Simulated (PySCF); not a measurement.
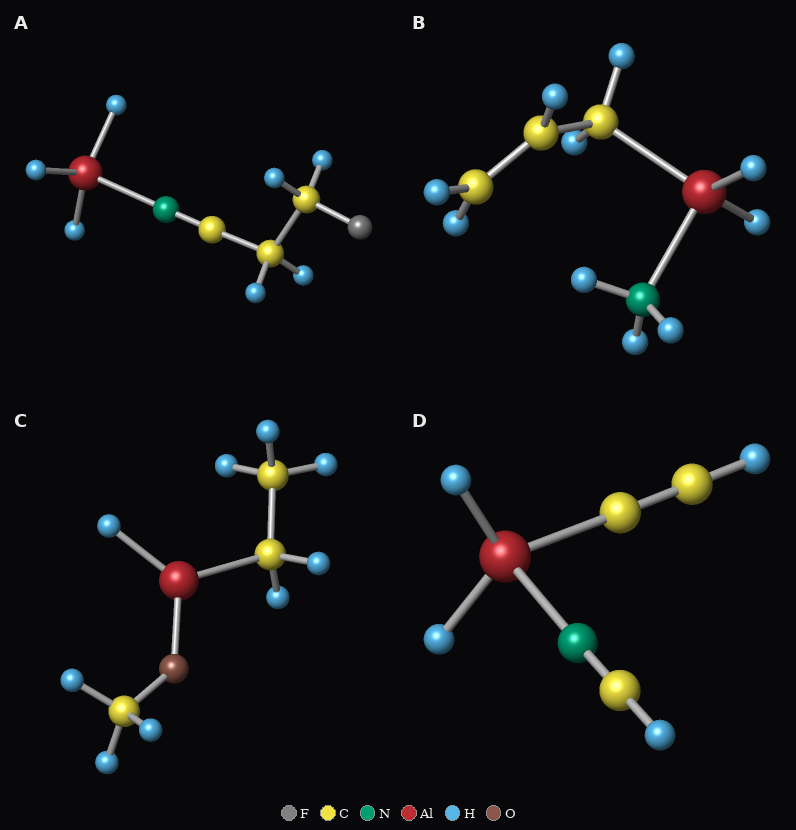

The picture comes from a calculation with PySCF.

Question: Which panel belongs to which SMILES?
(1) C[CH2][AlH][O]C
(2) C#[C][AlH2-][N+]#C
(3) C=C[CH2][AlH2-][NH3+]
(4) FCCC#[N+][AlH3-]

Answer: A is (4), B is (3), C is (1), D is (2).

Time and hardware: 4 timed runs behind this (inputs of 9 to 15 atoms) took 25 s to 2.2 min of wall time each, on one thread of Arm Neoverse V1. The hosts were shared with other jobs.
